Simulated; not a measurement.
# Pd(111) / 1 layer Ag(111) / Pd(111): conductance against the set of pseudopotentials

Wanted: the least effort in the set of pseudopotentials that serves for the transmission of Pd(111) / 1 layer Ag(111) / Pd(111).

Main program and level: unnamed code; unnamed-code plane-wave DFT, PBE, JTH PAW files; ballistic transport by layer matching (Landauer), zero bias, in the first sound run; inputs show where later runs differ.

### Step 1. Set-up

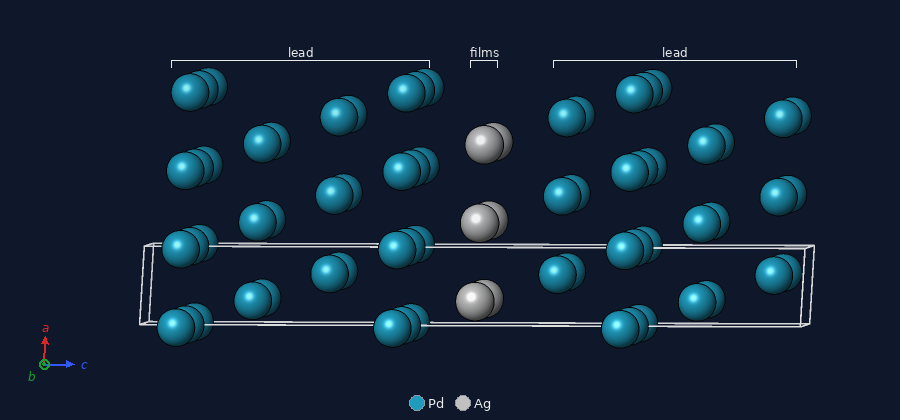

Start, viewed from the side, with the c axis across the page; palladium blue, silver light grey. 3×2×1 cells are drawn. Some periodic images of atoms are drawn too.

The cell holds 9 atoms: 8 Pd and 1 Ag. Cell: a = 2.751 Å, b = 2.751 Å, c = 20.570 Å, α = 90.0°, β = 90.0°, γ = 120.0°. It derives from Pd and Ag. Regions: lead, 8 atoms (8 Pd); films, 1 atom (1 Ag). The structure is stacked along c, and the current runs across the ab planes.

### Step 2. Rung 1

This rung of a ladder sets the set of pseudopotentials to jth, with a cutoff of 1380 eV. Energies from -0.27 to 0.27 eV in steps of 0.036 eV cover the slope of the Fermi function at 300 K, so the program can form a conductance.

The input, input.yaml:

```yaml
crystal:
  lattice:
    - [2.7505039575, 0.0, 0.0]
    - [-1.3752519787, 2.3820063004, 0.0]
    - [0.0, 0.0, 20.5696333208]
  atoms:
    - { symbol: Pd, position: [0.0, 0.0, 0.0545896235] }
    - { symbol: Pd, position: [0.3333333333, 0.6666666667, 0.1637688705] }
    - { symbol: Pd, position: [0.6666666667, 0.3333333333, 0.2729481175] }
    - { symbol: Pd, position: [0.0, 0.0, 0.3821273645] }
    - { symbol: Ag, position: [0.3333333333, 0.6666666667, 0.5] }
    - { symbol: Pd, position: [0.6666666667, 0.3333333333, 0.6178726355] }
    - { symbol: Pd, position: [0.0, 0.0, 0.7270518825] }
    - { symbol: Pd, position: [0.3333333333, 0.6666666667, 0.8362311295] }
    - { symbol: Pd, position: [0.6666666667, 0.3333333333, 0.9454103765] }
kpoints:
  mp_grid: { grid: [13, 13, 2] }
hamiltonian:
  xc: pbe
  pseudopotentials: { kind: paw, source: jth }
scf:
  occupations: { method: fermi_dirac, width: 0.1 }
output:
  transmission:
    leads: [[0, 1]]
    kmesh: [20, 20]
    e_range: [-0.27, 0.27]
    de: 0.036
```

On the command line:

```sh
> dft run input.yaml --threads 4 --pin off --max-ram 8192MiB --backend cpu --events-out ev --progress --plain --runs-dir out
```

Numbers of over 12 decimals in the logs are rounded to 6 here.

The program printed:

```text
Warning: <dir> the checks of this Pd dataset prove no rule for summing its radial tables, as where they were carried onto another mesh than they were made on, and Gregory's rule is taken, under which a leading mesh point left out moves its sums only by what lay on the interval it spanned. That does not make them correct, and they differ from Quantum ESPRESSO's on this file; a re-export a fraction of a mesh step off can move them. hamiltonian.pseudopotentials.radial_quadrature: simpson_from_first_knot sums it by `pw.x`'s rule; on a PAW file no value gives `pw.x`'s numbers. What more to know: hamiltonian.pseudopotentials.radial_quadrature, in the input reference
Warning: <dir> the checks of this Ag dataset prove no rule for summing its radial tables, as where they were carried onto another mesh than they were made on, and Gregory's rule is taken, under which a leading mesh point left out moves its sums only by what lay on the interval it spanned. That does not make them correct, and they differ from Quantum ESPRESSO's on this file; a re-export a fraction of a mesh step off can move them. hamiltonian.pseudopotentials.radial_quadrature: simpson_from_first_knot sums it by `pw.x`'s rule; on a PAW file no value gives `pw.x`'s numbers. What more to know: hamiltonian.pseudopotentials.radial_quadrature, in the input reference
Warning: basis.ecutrho_ratio 4 (ecutrho = 5520 eV, dense FFT grid 36×36×250): the grid does not resolve the core-correction charge of Pd (measure 0.09 e/Å^2.5); warned from 0.08. The energy and each atom's force then go with where the atoms sit on the grid: [figures from the program's tests cut] If this deck is also warned that a cutoff or its ratio is below what is recommended, mend that before anything below. First try basis.xc_grid, which is 1 on this run (the dense grid itself), where it is not refused (2, then 3). Above 1 the core-correction charge is laid on the exchange–correlation grid, and this warning is never given, whether or not the level is enough: [rest of the remark cut]
Engine: dft, x86_64-unknown-linux-gnu
Pseudopotentials: kind: paw
Pseudopotential: Pd, paw, valence charge 18, recommended cutoff 1110 eV (normal), Pd.paw
Pseudopotential: Ag, paw, valence charge 11, recommended cutoff 1380 eV (normal), Ag.paw
Functional definition: PBE
  parameter kappa = 0.804
  parameter beta = 0.066725
  exchange = pbe_x(kappa = kappa, mu = beta*pi^2/3)
  correlation = pbe_c(beta = beta)
Crystal: 9 atoms, lattice volume = 134.766 Å³
Basis set: ecut = 1380 eV, 15707 PW (Γ)
Bands: 93, of which v1, the nominal top of the filled ones, is band 78 counted from 1 (77 counted from 0)
Symmetry: 12 space group operations
Space group: P-3m1 (ITA 164), of the structure as read, at distance tolerance 5.1e-5 Å
k-points: 42 of 338
Non-local potential: Pd, projectors of the file, l = 0: 2, l = 1: 2, l = 2: 2
Non-local potential: Ag, projectors of the file, l = 0: 2, l = 1: 2, l = 2: 2
PAW form: soft (Blöchl's): semilocal exchange-correlation on the pseudo side does not see the compensation charge
PAW one-centre angular grid: Pd, 590 points (default); XC on 134 of its mesh's 942 points in the sphere
PAW one-centre angular grid: Ag, 590 points (default); XC on 64 Gauss nodes
Initial density: superposition of atomic densities (chi_scale 0.1, normalization cell, long waves of neutral atoms (reshape's long-wave potential 2.94 eV rms, cloud 2.84 Å wide))
Initial wavefunctions: pseudopotential atomic-orbital guess
Functional: x = pbe(κ = 0.804, μ = 0.219515), c = pbe(β = 0.066725)
SCF iter   1: F=—  HF=-60568.927539 eV  |F-HF|=—  |Δ(HF+E_count)|=         —  Δρ=7.51e-2  dr2=1.40e1  ethr=3.10e-3  ⟨swp⟩=12.4  Hψ=23818  notcnv=0  defer=97
preconditioner: auto → Kerker (q_TF=auto, 2.793 Å⁻¹)  [metal: Δε(μ)=0.011 eV  Ē_g=8.684 eV  σ=0.100 eV  W_gap=0.03  n_scr=60 (ndim 8)  ℏωp=30.5 eV  f_vac=0.000  D(μ)=14.93/eV (n_scr^D=166)]
SCF iter   2: F=—  HF=-60567.380311 eV  |F-HF|=—  |Δ(HF+E_count)|=    1.55e0  Δρ=3.69e-2  dr2=4.05e0  ethr=3.10e-3  ⟨swp⟩=3.1  Hψ=6648  notcnv=0  defer=200
SCF iter   3: F=—  HF=-60566.851216 eV  |F-HF|=—  |Δ(HF+E_count)|=   5.29e-1  Δρ=7.83e-3  dr2=4.15e-1  ethr=2.61e-3  ⟨swp⟩=1.3  Hψ=3774  notcnv=0  defer=200
SCF iter   4: F=—  HF=-60566.834446 eV  |F-HF|=—  |Δ(HF+E_count)|=   1.68e-2  Δρ=2.26e-3  dr2=2.81e-2  ethr=2.68e-4  ⟨swp⟩=2.0  Hψ=4496  notcnv=0  defer=211
SCF iter   5: F=—  HF=-60566.837691 eV  |F-HF|=—  |Δ(HF+E_count)|=   3.25e-3  Δρ=1.08e-3  dr2=5.44e-3  ethr=1.81e-5  ⟨swp⟩=2.1  Hψ=5019  notcnv=0  defer=211
SCF iter   6: F=—  HF=-60566.837358 eV  |F-HF|=—  |Δ(HF+E_count)|=   3.34e-4  Δρ=3.47e-4  dr2=5.41e-4  ethr=3.51e-6  ⟨swp⟩=2.0  Hψ=4609  notcnv=0  defer=211
SCF iter   7: F=—  HF=-60566.837335 eV  |F-HF|=—  |Δ(HF+E_count)|=   2.26e-5  Δρ=1.32e-4  dr2=2.48e-4  ethr=3.49e-7  ⟨swp⟩=2.0  Hψ=5173  notcnv=0  defer=211
SCF iter   8: F=—  HF=-60566.837323 eV  |F-HF|=—  |Δ(HF+E_count)|=   1.20e-5  Δρ=8.61e-5  dr2=1.35e-4  ethr=1.60e-7  ⟨swp⟩=1.0  Hψ=3678  notcnv=0  defer=211
SCF iter   9: F=—  HF=-60566.837322 eV  |F-HF|=—  |Δ(HF+E_count)|=   9.37e-7  Δρ=6.53e-5  dr2=8.33e-5  ethr=8.73e-8  ⟨swp⟩=1.0  Hψ=3678  notcnv=0  defer=211
SCF iter  10: F=—  HF=-60566.837222 eV  |F-HF|=—  |Δ(HF+E_count)|=   9.97e-5  Δρ=2.28e-5  dr2=6.74e-6  ethr=5.37e-8  ⟨swp⟩=1.0  Hψ=3678  notcnv=0  defer=211
SCF iter  11: F=—  HF=-60566.837222 eV  |F-HF|=—  |Δ(HF+E_count)|=   2.22e-7  Δρ=4.17e-6  dr2=3.16e-7  ethr=4.35e-9  ⟨swp⟩=1.0  Hψ=3678  notcnv=0  defer=211
SCF iter  12: F=-60566.837222 eV  HF=-60566.837222 eV  |F-HF|=9.06e-8  |Δ(HF+E_count)|=   1.61e-8  Δρ=1.64e-6  dr2=9.23e-8  ethr=6.45e-11  ⟨swp⟩=11.9  Hψ=14063  notcnv=0
SCF 1 converged in 12 iterations: F = -60566.837222 eV  dr2 = 9.23e-8
  greatest PAW one-centre occupation: 1.000 electrons in one spin orbital (limit 2), on the Pd atom at site 6 (counted from 0), in its partial waves of l = 0
transmission: 210 of 2068 steps passed
transmission: 414 of 2068 steps passed
[...]
transmission: 2068 of 2068 steps passed
SCF converged after 12 iterations
Free energy (F): -60566.837222 eV
Harris-Foulkes:  -60566.837222 eV  (|F-HF|=9.06e-8)
Internal energy: -60566.362617 eV  (E = F + TS)
E sigma→0 (E₀):  -60566.599919 eV
Entropy (-TS):   -0.474605 eV (-52.734 meV/atom)
Fermi energy:    22.852189 eV
--- Per-component energies (eV) ---
  E_band       = -448.582718
  E_kinetic    = 3160.994074
  E_local      = -12984.960597  (includes V_loc(G=0)·N_el)
  E_nonlocal   = -2588.197870
  E_hartree    = 5087.593777
  E_xc         = -1266.189397
  E_vxc        = -1180.131871  (∫ρ·V_xc dr)
  E_paw        = -30884.989800  (= ΣΔE_a)
  E_vpaw       = 2968.508965  (= ΣTr[D̂ρ^β])
  E_aug_tail   = 0.000119  (compensation charges beyond the density's cutoff)
  E_ewald      = -21090.612923
  E_smearing   = -0.474605  (= −TS)
  E_closure    = -0.000000  (closes the sum)
  Σ components = -60566.837222   (vs F -60566.837222, Δ=0.00e0)
--- Band table (eV; the first three rows and the last of 42) ---
  k-point 0: bands = [... 74 lower, 21.7206, 21.7206, 22.0145, 22.0145, 22.2800, 22.2800, 22.5921, 22.5921, ... 11 higher]
  k-point 1: bands = [... 74 lower, 21.7498, 21.9643, 21.9704, 21.9704, 22.1371, 22.3245, 22.3245, 22.5606, ... 11 higher]
  k-point 2: bands = [... 74 lower, 21.6917, 21.7805, 21.8490, 21.9731, 21.9884, 22.3286, 22.4065, 22.5785, ... 11 higher]
  k-point 41: bands = [... 74 lower, 22.6241, 22.6552, 22.7951, 27.1061, 27.6703, 28.0609, 28.2269, 28.9673, ... 11 higher]
--- Transmission ---
  basis      : 199 plane waves across, 47 finite elements along
  points     : 44, standing for a mesh of 20 x 20
  filling    : by the input's occupations and mesh, since the crystals that have channels conduct as metals do. If one of these is a semiconductor, that mesh has misplaced its level
  energies   : 16 from -0.270000 to 0.270000 eV about the Fermi level, 0.036000 eV apart; the leads are filled to 0.000000 eV, and channels, transmission and decay are at 0.018000 eV
  crystal 0  : Pd1, at the sites [0, 1], period 2.2458 Å, over 17.97 Å; its Hamiltonian steps by up to 7.0 meV
    offset         : up to 0.0000 Å between an atom of the period and one for which it stands
    filled         : 48.5 meV over the level at which it is neutral
    channels       : 1.292500e0 a spin
    conductance    : 1.5461e15 S/m² at 300 K; may be off by some 0.0 % by where its bands' edges are placed, 5.0 % from the k-mesh, 16.4 % from the distance to neutral
    slowest decay  : 0.1782 /Å at (0.3500, 0.3000)
  junction   : crystal 0 to crystal 0, 0.67 to 19.00 Å
    transmission   : 5.049653e-1 a spin
    conductance    : 5.9897e14 S/m² at 300 K (5.5987e14 on every other point, 6.0222e14 on every other energy)
    error estimate : 0.5 % from the energy spacing and 2.2 % from band edges of the leads and from resonances (wavevectors taken as independent; lower de), 9.1 % from the k-mesh, 4.3 % from the steps of its leads' Hamiltonians or their offsets (lay more layers), 7.2 % from the distance to neutral
    resistance     : 1.0227e-3 Ω µm² beyond half of each lead's own
```

Wall time 6 min (4 threads of Intel Xeon Platinum 8259CL at 2.50GHz (Skylake/Cascade Lake), shared host); peak memory 2.7 GiB.

The column dr2 measures how far the density is from self-consistency, as an energy; F and HF (Harris–Foulkes) agree once it is small.

Numbers from this step:

```yaml
free_energy: -60566.8372 eV
energy_at_zero_smearing: -60566.5999 eV
fermi_energy: 22.85 eV
cell_area: 6.552 Å²
step_of_the_lead_s_potential: 7 meV
ballistic_conductance_of_the_lead: 1.55e15 S/m²
estimated_errors_of_the_lead_s_conductance: 0, 5, 16.4 % (band edges, k-mesh, distance from neutral)
lead_conductance_per_cell: 1.307 G₀
conductance_of_the_junction: 5.99e14 S/m²
junction_conductance_per_cell: 0.5065 G₀
estimated_errors_of_the_junction_s_conductance: 0.5, 2.2, 9.1, 4.3, 7.2 % (energy step, band edges, k-mesh, leads' steps, distance from neutral)
area_resistance_that_the_stack_adds_contact_term_taken_off_spin_by_spin: 1.023 fΩ m²
```

Per spin. Table of transmission, zone mean by energy, zero at the Fermi level:

| energy (eV) | transmission, zone mean |
| --- | --- |
| -0.270 | 0.810 |
| -0.234 | 0.769 |
| -0.198 | 0.748 |
| -0.162 | 0.682 |
| -0.126 | 0.636 |
| -0.090 | 0.582 |
| -0.054 | 0.539 |
| -0.018 | 0.504 |
| 0.018 | 0.505 |
| 0.054 | 0.478 |
| 0.090 | 0.462 |
| 0.126 | 0.457 |
| 0.162 | 0.452 |
| 0.198 | 0.448 |
| 0.234 | 0.447 |
| 0.270 | 0.449 |

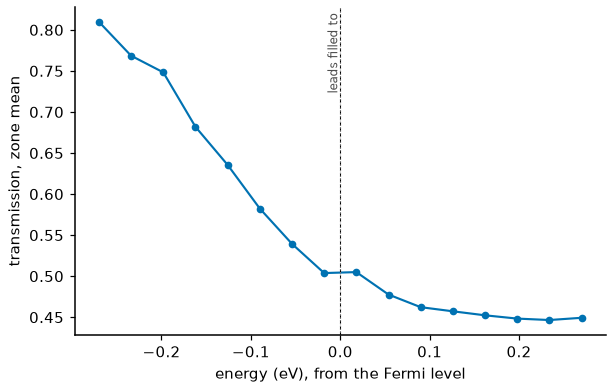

Transmission, zone mean against energy.

Per spin. The open channels, zone mean, lead by energy, zero at the Fermi level:

| energy (eV) | open channels, zone mean, lead |
| --- | --- |
| -0.270 | 1.88 |
| -0.234 | 2.00 |
| -0.198 | 2.01 |
| -0.162 | 2.15 |
| -0.126 | 1.97 |
| -0.090 | 1.72 |
| -0.054 | 1.53 |
| -0.018 | 1.32 |
| 0.018 | 1.29 |
| 0.054 | 1.04 |
| 0.090 | 0.932 |
| 0.126 | 0.887 |
| 0.162 | 0.858 |
| 0.198 | 0.723 |
| 0.234 | 0.618 |
| 0.270 | 0.497 |

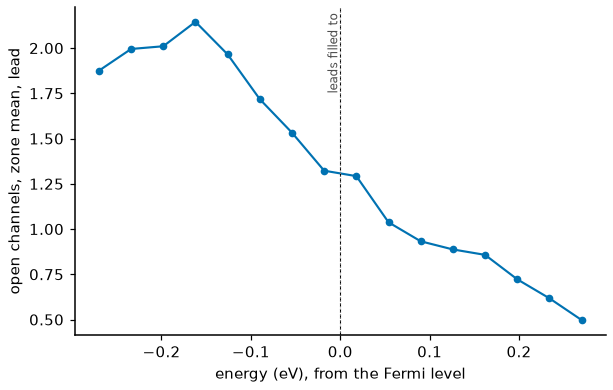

Open channels, zone mean, lead against energy.

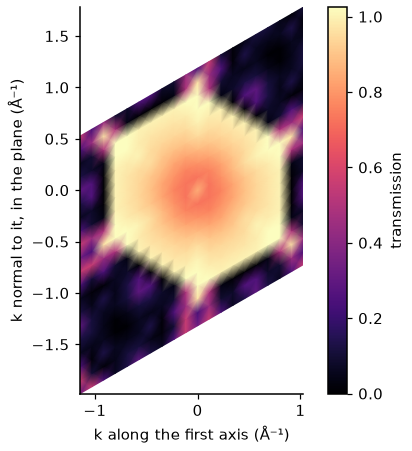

Transmission over k1 and k2. At -0.0180 eV from the Fermi level (the log's summary may quote the solved energy on the other side of it).

The lead's potential steps by 7 meV from period to period, small in itself. The program estimates the junction's conductance to 9.1 % from the k-mesh, 7.2 % from the leads' distance from neutral and 4.3 % from their steps.

By hand: 1/G − 1/G_lead = 1/0.5990 − 1/1.546 = 1.02 fΩ m² with G in 10¹⁵ S/m².

### Step 3. Rung 2, cutoff 1115.67 eV

This rung of a ladder sets the set of pseudopotentials to nc-default, with a cutoff of 1115.67 eV.

This step: unnamed-code plane-wave DFT, PBE, norm-conserving files; ballistic transport by layer matching (Landauer), zero bias (unnamed code).

Edit input.yaml of step 2 so:

```diff
@@ -19,3 +19,3 @@
   xc: pbe
-  pseudopotentials: { kind: paw, source: jth }
+  pseudopotentials: { kind: nc }
 scf:
```

The program printed:

```text
[...]
Crystal: 9 atoms, lattice volume = 134.766 Å³
Basis set: ecut = 1115.666836 eV, 11447 PW (Γ)
Bands: 98, of which v1, the nominal top of the filled ones, is band 82 counted from 1 (81 counted from 0)
Symmetry: 12 space group operations
[...]
k-points: 42 of 338
[...]
--- Transmission ---
  basis      : 151 plane waves across, 51 finite elements along
  points     : 44, standing for a mesh of 20 x 20
[...]
filled         : 48.3 meV over the level at which it is neutral
    channels       : 1.292500e0 a spin
[...]
slowest decay  : 0.1772 /Å at (0.3500, 0.3000)
  junction   : crystal 0 to crystal 0, -0.00 to 18.32 Å
    transmission   : 5.076654e-1 a spin
[...]
resistance     : 1.0129e-3 Ω µm² beyond half of each lead's own
[key lines of the parts left out:]
SCF converged after 17 iterations
Free energy (F): -33700.843146 eV
Fermi energy:    19.545706 eV
```

The job ended after 3.7 min (4 threads; peak memory 2 GiB).

This step gave:

```yaml
free_energy: -33700.8431 eV
energy_at_zero_smearing: -33700.6053 eV
fermi_energy: 19.55 eV
estimated_errors_of_the_lead_s_conductance: 0, 5, 16.2 % (band edges, k-mesh, distance from neutral)
lead_conductance_per_cell: 1.314 G₀
conductance_of_the_junction: 6.04e14 S/m²
junction_conductance_per_cell: 0.5105 G₀
estimated_errors_of_the_junction_s_conductance: 0.3, 1.3, 9.2, 4.2, 7.3 % (energy step, band edges, k-mesh, leads' steps, distance from neutral)
area_resistance_that_the_stack_adds_contact_term_taken_off_spin_by_spin: 1.013 fΩ m²
```

Per spin. Table of transmission, zone mean by energy, zero at the Fermi level:

| energy (eV) | transmission, zone mean |
| --- | --- |
| -0.270 | 0.812 |
| -0.234 | 0.774 |
| -0.198 | 0.752 |
| -0.162 | 0.686 |
| -0.126 | 0.638 |
| -0.090 | 0.585 |
| -0.054 | 0.543 |
| -0.018 | 0.517 |
| 0.018 | 0.508 |
| 0.054 | 0.478 |
| 0.090 | 0.462 |
| 0.126 | 0.458 |
| 0.162 | 0.453 |
| 0.198 | 0.449 |
| 0.234 | 0.447 |
| 0.270 | 0.452 |

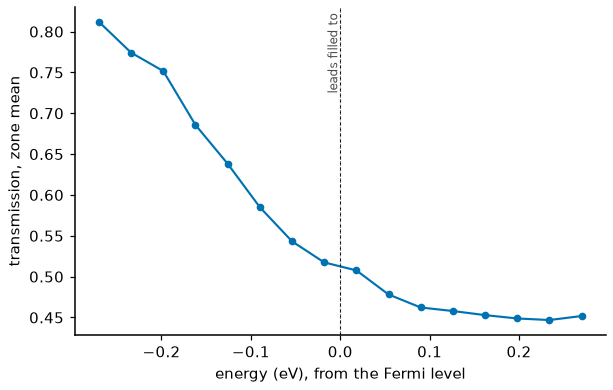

Transmission, zone mean, plotted against energy.

The conductance of the junction is 6.0e14 S/m², 0.80 % over the 6.0e14 S/m² of the last finished run, within the error estimates, leads' steps apart, of 9.1 and 9.2 %.

### Step 4. Rung 3, cutoff 1115.67 eV

This rung of a ladder sets the set of pseudopotentials to nc-standard, with a cutoff of 1115.67 eV.

This step: unnamed-code plane-wave DFT, PBE, norm-conserving files (standard); ballistic transport by layer matching (Landauer), zero bias (unnamed code).

Edit input.yaml of step 3 so:

```diff
@@ -19,3 +19,3 @@
   xc: pbe
-  pseudopotentials: { kind: nc }
+  pseudopotentials: { kind: nc, accuracy: standard }
 scf:
```

The program printed:

```text
[...]
Crystal: 9 atoms, lattice volume = 134.766 Å³
Basis set: ecut = 1115.666836 eV, 11447 PW (Γ)
Bands: 98, of which v1, the nominal top of the filled ones, is band 82 counted from 1 (81 counted from 0)
Symmetry: 12 space group operations
[...]
k-points: 42 of 338
[...]
--- Transmission ---
  basis      : 151 plane waves across, 51 finite elements along
  points     : 44, standing for a mesh of 20 x 20
[...]
filled         : 48.3 meV over the level at which it is neutral
    channels       : 1.292500e0 a spin
[...]
slowest decay  : 0.1770 /Å at (0.3500, 0.3000)
  junction   : crystal 0 to crystal 0, -0.00 to 18.32 Å
    transmission   : 5.073478e-1 a spin
[...]
resistance     : 1.0136e-3 Ω µm² beyond half of each lead's own
[key lines of the parts left out:]
SCF converged after 18 iterations
Free energy (F): -33713.201380 eV
Fermi energy:    19.533071 eV
```

The job ended after 3.6 min (4 threads; peak memory 1.9 GiB).

This step gave:

| Item | Value |
| --- | --- |
| free energy | -33713.2014 eV |
| energy at zero smearing | -33712.9633 eV |
| Fermi energy | 19.53 eV |
| lead conductance per cell | 1.313 G₀ |
| conductance of the junction | 6.03e14 S/m² |
| junction conductance per cell | 0.5101 G₀ |
| estimated errors of the junction's conductance | 0.4, 0, 9.2, 4.2, 7.3 % (energy step, band edges, k-mesh, leads' steps, distance from neutral) |
| area resistance that the stack adds (contact term taken off, spin by spin) | 1.014 fΩ m² |

Per spin. Table of transmission, zone mean by energy, zero at the Fermi level:

| energy (eV) | transmission, zone mean |
| --- | --- |
| -0.270 | 0.812 |
| -0.234 | 0.774 |
| -0.198 | 0.752 |
| -0.162 | 0.685 |
| -0.126 | 0.638 |
| -0.090 | 0.584 |
| -0.054 | 0.543 |
| -0.018 | 0.517 |
| 0.018 | 0.507 |
| 0.054 | 0.478 |
| 0.090 | 0.462 |
| 0.126 | 0.458 |
| 0.162 | 0.453 |
| 0.198 | 0.449 |
| 0.234 | 0.447 |
| 0.270 | 0.452 |

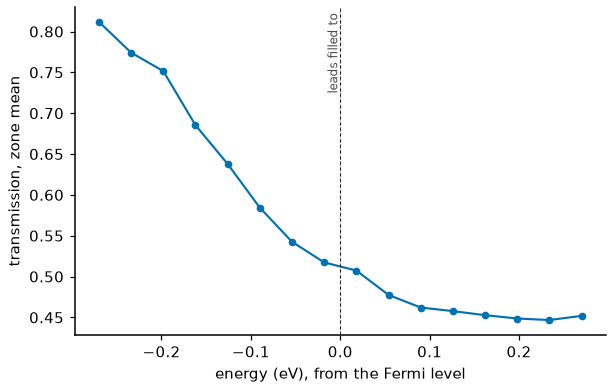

Transmission, zone mean against energy.

The conductance of the junction is 6.0e14 S/m², 0.088 % under the 6.0e14 S/m² of the last finished run, within the error estimates, leads' steps apart, of 9.2 and 9.2 %.

(Continued in part 2 of 2.)

[Logs are printed without paths, hosts, clocks, repeated set-up lines and the standing remarks that a program may print on its own settings, such as how far it seeks lower states.]

[Hosts, paths, dates, database ids (printed as entryN), source tags and the programs' standing remarks are cut or masked in the printed files.]
